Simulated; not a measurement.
**GeH₄O: density, localisation and related maps**

Input file:

```
crystal:
  periodic: [false, false, false]
  atoms:
    - { symbol: Ge, position_ang: [0.0, 0.0, 0.0] }
    - { symbol: H, position_ang: [0.0, 0.0, 1.55] }
    - { symbol: H, position_ang: [1.4616, 0.0, -0.5162] }
    - { symbol: O, position_ang: [-0.8337, 1.4443, -0.5894] }
    - { symbol: H, position_ang: [-1.7915, 1.2136, -0.8118] }
    - { symbol: H, position_ang: [-0.73, -1.2648, -0.5162] }
basis:
  gaussian: { orbitals: def2-SVP }
hamiltonian:
  xc: pbe0
  dispersion: d4
relax:
  f_tol: 0.02
  max_steps: 40
output:
  orbitals: {}
```

Run with:

```sh
dft run input.yaml --threads 1 --pin off --max-ram 2048MiB --backend cpu --events-out ev --progress --plain --runs-dir out
```

The fields are those of the run's last geometry, not of the input's.

Theory: RKS PBE0-D4/def2-SVP.

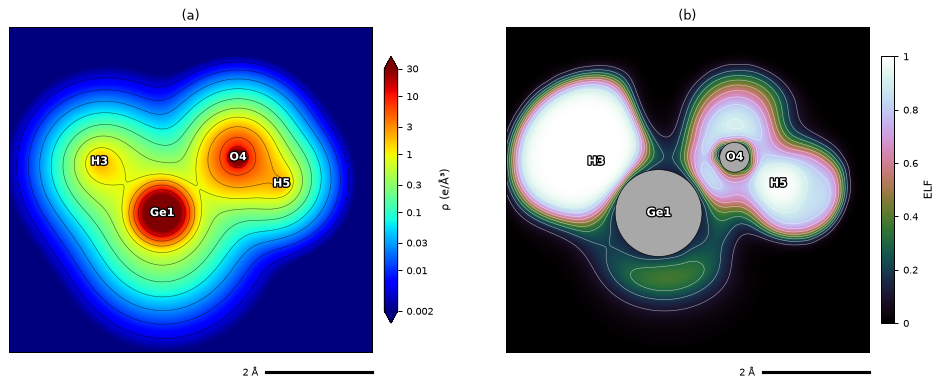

Figure 1. (a) electron density; (b) electron localisation function on the plane of atoms Ge1, O4 and H5. Grey discs cover the atomic cores in the ELF map.

> Describe what can be read from this map.

Atoms in the plane: Ge, H and O. Ge–O (1.78 Å): ρ is about 0.94 e/Å³ halfway; the ELF peaks at about 0.85 in the valence shell of O, 0.6 Å from its nucleus, and is about 0.30 at the midpoint. O–H (0.96 Å): ρ is about 3.7 e/Å³ halfway; the ELF climbs to about 1 towards the hydrogen, as it does in any bond to H (a covalent bond by its length). Ge–H (1.53 Å): the density is about 1.1 e/Å³ at the midpoint; the ELF climbs to about 1 towards the hydrogen. The ELF also peaks beside O4, away from the bonds: lone-pair regions.

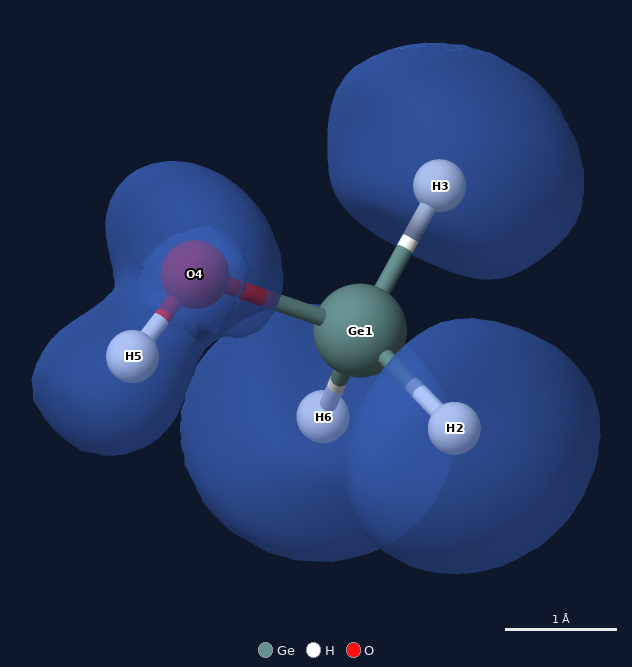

Figure 2. Isosurface of the electron localisation function at 0.75 (blue), seen at a tilt. Only the valence region is drawn (cores and ρ < 0.01 e/Å³ removed).

> What do the ELF domains correspond to?

The ELF exceeds this value in three regions around hydrogen nuclei and one joined region spread over several atoms (H, O), in which their bonds and any lone pairs are merged.

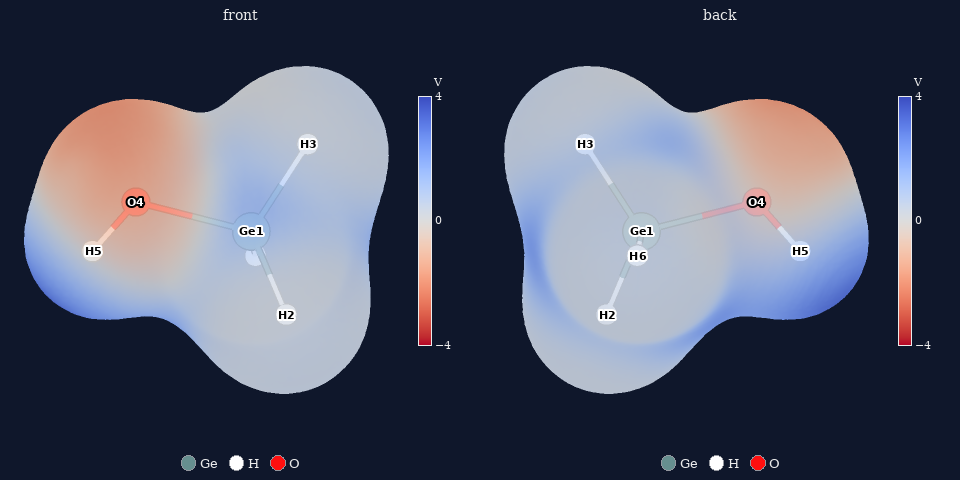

Figure 3. The electrostatic potential painted on the density surface at 0.004 e/bohr³, seen from the front and from behind; the colour scale runs from red (negative) to blue (positive).

> Which sites attract a positive test charge, and which a negative one?

A positive charge is drawn to the negative regions and a negative charge to the positive ones. The most negative region (about −1.9 V, or −44 kcal/mol for a unit charge) lies over O4, the most positive (about +3.1 V, or +71 kcal/mol for a unit charge) over H5. O4 is a likely acceptor of a hydrogen bond.

Cost: the PBE0-D4/def2-SVP relaxation behind this (6 atoms in its input) took 19 s of wall time on one thread of Arm Neoverse N1, with a peak memory of 0.12 GiB. The host was shared with other jobs. The program was a development build.
